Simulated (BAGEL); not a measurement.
# UHF/6-311+G(d,p) (density fitting with qzvpp-jkfit) run of CH5B2O (SMILES BO[B]C)

What is the vertical electron affinity of CH5B2O at UHF/6-311+G** (density fitting with qzvpp-jkfit)? 

The results are computed with BAGEL 1.2.2.

### Step 1. The structure to begin with

CH5B2O: 9 atoms, total charge 0, spin state doublet. As SMILES, `BO[B]C`. The coordinates come from a GFN2-xTB relaxation. This is one conformer, not always the lowest.

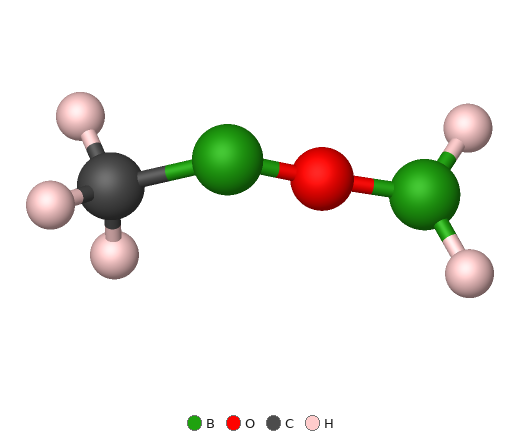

Viewed from a chosen angle; boron green, oxygen red, carbon dark grey, hydrogen pink.

### Step 2. A single-point energy at UHF/6-311+G(d,p) (density fitting with qzvpp-jkfit)

Input file job.json:

```json
{ "bagel" : [

{
  "title" : "molecule",
  "basis" : "6-311+gss.json",
  "df_basis" : "qzvpp-jkfit",
  "angstrom" : true,
  "geometry" : [
    { "atom" : "B", "xyz" : [      -1.047400,       1.806640,       0.401550 ] },
    { "atom" : "O", "xyz" : [      -0.141750,       0.875440,       0.145530 ] },
    { "atom" : "B", "xyz" : [       0.794030,       0.067660,      -0.090960 ] },
    { "atom" : "C", "xyz" : [       0.813000,      -1.497380,      -0.335900 ] },
    { "atom" : "H", "xyz" : [      -1.533300,       2.386630,      -0.502170 ] },
    { "atom" : "H", "xyz" : [      -1.317960,       2.038590,       1.524910 ] },
    { "atom" : "H", "xyz" : [       1.559710,      -1.819010,      -1.057210 ] },
    { "atom" : "H", "xyz" : [      -0.159550,      -1.847500,      -0.683650 ] },
    { "atom" : "H", "xyz" : [       1.033220,      -2.011070,       0.597910 ] }
  ]
},

{
  "title" : "uhf",
  "nopen" : 1
},

{
  "title" : "print",
  "file" : "orbitals.molden",
  "orbitals" : true
}

]}
```

The basis set 6-311+G** is read from a file made from the Basis Set Exchange's data (not shown).

The run is started by

```bash
$ BAGEL_NUM_THREADS=1 BAGEL job.json > job.out
```

The program printed:

```text
* using 1 threads per process

  ===============================================================
  ===============================================================

  *** Geometry ***

  { "atom" : "B", "xyz" : [     -1.979299,      3.414055,      0.758820 ] },
  { "atom" : "O", "xyz" : [     -0.267869,      1.654342,      0.275012 ] },
  { "atom" : "B", "xyz" : [      1.500499,      0.127859,     -0.171889 ] },
  { "atom" : "C", "xyz" : [      1.536347,     -2.829638,     -0.634759 ] },
  { "atom" : "H", "xyz" : [     -2.897517,      4.510077,     -0.948964 ] },
  { "atom" : "H", "xyz" : [     -2.490583,      3.852377,      2.881662 ] },
  { "atom" : "H", "xyz" : [      2.947425,     -3.437431,     -1.997837 ] },
  { "atom" : "H", "xyz" : [     -0.301506,     -3.491269,     -1.291911 ] },
  { "atom" : "H", "xyz" : [      1.952503,     -3.800372,      1.129886 ] },

  Number of auxiliary basis functions:      392

  Since a DF basis is specified, we compute 2- and 3-index integrals:
    o Being stored without compression. Storage requirement is 0.044 GB

  Number of basis functions:      118
  Number of electrons      :       29

    * METHOD: MOLECULE                             0.29

  *** Open-shell HF ***

  === Nuclear Repulsion ===
    93.2852148473

      * DIIS with orbital gradients will be used.

  === UHF iteration (6-311+gss.json) ===
      0       -164.78688188          0.04923992           0.15
      1       -164.98341540          0.03136645           0.14
      2       -165.03707858          0.01954557           0.15
      3       -165.06861992          0.00181106           0.14
      4       -165.06976682          0.00077668           0.14
      5       -165.07008807          0.00023057           0.15
      6       -165.07016243          0.00007151           0.13
      7       -165.07017312          0.00002399           0.16
      8       -165.07017463          0.00001034           0.13
      9       -165.07017494          0.00000391           0.15
     10       -165.07017499          0.00000212           0.15
     11       -165.07017501          0.00000135           0.15
     12       -165.07017501          0.00000082           0.15
     13       -165.07017502          0.00000043           0.14
     14       -165.07017502          0.00000021           0.15
     15       -165.07017502          0.00000010           0.13
     16       -165.07017502          0.00000005           0.16
     17       -165.07017502          0.00000003           0.14
     18       -165.07017502          0.00000001           0.15
     19       -165.07017502          0.00000001           0.14
    * SCF iteration converged.

    * S^2 (UHF) is 0.7550

    * Permanent dipole moment:
           (    0.339712,     0.178260,    -0.016516) a.u.

    * METHOD: UHF                                  3.10

    * METHOD: PRINT                                0.04

  ===============================================================
```

Wall time 3.9 s (1 thread of Intel Xeon Platinum 8375C at 2.90GHz (Ice Lake), shared host); peak memory 0.13 GiB.

### Step 3. The singlet anion, same level

Input file input.json:

```json
{ "bagel": [

{
  "title": "molecule",
  "basis": "6-311+gss.json",
  "df_basis": "qzvpp-jkfit",
  "angstrom": true,
  "geometry": [
    { "atom": "B", "xyz": [      -1.047400,       1.806640,       0.401550 ] },
    { "atom": "O", "xyz": [      -0.141750,       0.875440,       0.145530 ] },
    { "atom": "B", "xyz": [       0.794030,       0.067660,      -0.090960 ] },
    { "atom": "C", "xyz": [       0.813000,      -1.497380,      -0.335900 ] },
    { "atom": "H", "xyz": [      -1.533300,       2.386630,      -0.502170 ] },
    { "atom": "H", "xyz": [      -1.317960,       2.038590,       1.524910 ] },
    { "atom": "H", "xyz": [       1.559710,      -1.819010,      -1.057210 ] },
    { "atom": "H", "xyz": [      -0.159550,      -1.847500,      -0.683650 ] },
    { "atom": "H", "xyz": [       1.033220,      -2.011070,       0.597910 ] }
  ]
},

{
  "title": "hf",
  "charge": -1
},

{
  "title": "print",
  "file": "orbitals.molden",
  "orbitals": true
}

]}
```

The basis set 6-311+G** is read from a file made from the Basis Set Exchange's data (not shown).

The run is started by

```bash
$ BAGEL_NUM_THREADS=1 BAGEL input.json > input.out
```

The program printed:

```text
* using 1 threads per process

  ===============================================================
  ===============================================================

  *** Geometry ***

  { "atom" : "B", "xyz" : [     -1.979299,      3.414055,      0.758820 ] },
  { "atom" : "O", "xyz" : [     -0.267869,      1.654342,      0.275012 ] },
  { "atom" : "B", "xyz" : [      1.500499,      0.127859,     -0.171889 ] },
  { "atom" : "C", "xyz" : [      1.536347,     -2.829638,     -0.634759 ] },
  { "atom" : "H", "xyz" : [     -2.897517,      4.510077,     -0.948964 ] },
  { "atom" : "H", "xyz" : [     -2.490583,      3.852377,      2.881662 ] },
  { "atom" : "H", "xyz" : [      2.947425,     -3.437431,     -1.997837 ] },
  { "atom" : "H", "xyz" : [     -0.301506,     -3.491269,     -1.291911 ] },
  { "atom" : "H", "xyz" : [      1.952503,     -3.800372,      1.129886 ] },

  Number of auxiliary basis functions:      392

  Since a DF basis is specified, we compute 2- and 3-index integrals:
    o Being stored without compression. Storage requirement is 0.044 GB

  Number of basis functions:      118
  Number of electrons      :       29

    * METHOD: MOLECULE                             0.29

  *** RHF ***

  === Nuclear Repulsion ===
    93.2852148473

      * DIIS with orbital gradients will be used.

  === RHF iteration (6-311+gss.json) ===
      0       -164.62371823          0.02839617           0.08
      1       -164.83391624          0.02236904           0.07
      2       -165.00516341          0.00255082           0.06
      3       -165.01114371          0.00125264           0.07
      4       -165.01243741          0.00027355           0.07
      5       -165.01264484          0.00009001           0.06
      6       -165.01267103          0.00005612           0.07
      7       -165.01267817          0.00002063           0.07
      8       -165.01268011          0.00001144           0.06
      9       -165.01268088          0.00000554           0.07
     10       -165.01268097          0.00000191           0.07
     11       -165.01268099          0.00000072           0.06
     12       -165.01268099          0.00000037           0.07
     13       -165.01268099          0.00000012           0.08
     14       -165.01268099          0.00000005           0.06
     15       -165.01268099          0.00000003           0.07
     16       -165.01268099          0.00000001           0.08
     17       -165.01268099          0.00000001           0.06
    * SCF iteration converged.

    * Permanent dipole moment:
           (    1.965084,     0.136736,    -0.213579) a.u.

    * METHOD: HF                                   1.45

    * METHOD: PRINT                                0.03

  ===============================================================
```

It took 2 s on 1 thread of Intel Xeon Platinum 8375C at 2.90GHz (Ice Lake), shared host; peak memory 0.13 GiB.

### Step 4. Outcome

Level: UHF/6-311+G** (density fitting with qzvpp-jkfit).

| quantity | value |
| --- | --- |
| doublet CH5B2O: total energy | -165.07018 Eh |
| doublet CH5B2O: dipole moment | 0.98 D |
| doublet CH5B2O: ⟨S²⟩ | 0.755 |
| singlet anion: total energy | -165.01268 Eh |
| singlet anion: HOMO energy | 0.10 eV |
| singlet anion: LUMO energy | 4.47 eV |
| singlet anion: HOMO–LUMO gap (to an unbound level, set by the basis) | 4.37 eV |
| vertical electron affinity (to the singlet anion) | -1.564 eV |

In words: The anion lies 1.56 eV (151 kJ/mol) above the neutral: the electron isn't bound at this level, and such a value depends on the basis. Hartree–Fock misses the correlation that binds many anions. The HOMO (singlet anion) lies at positive energy, 0.10 eV: the electron is unbound at this level or held by a compact basis; values depend on the basis.
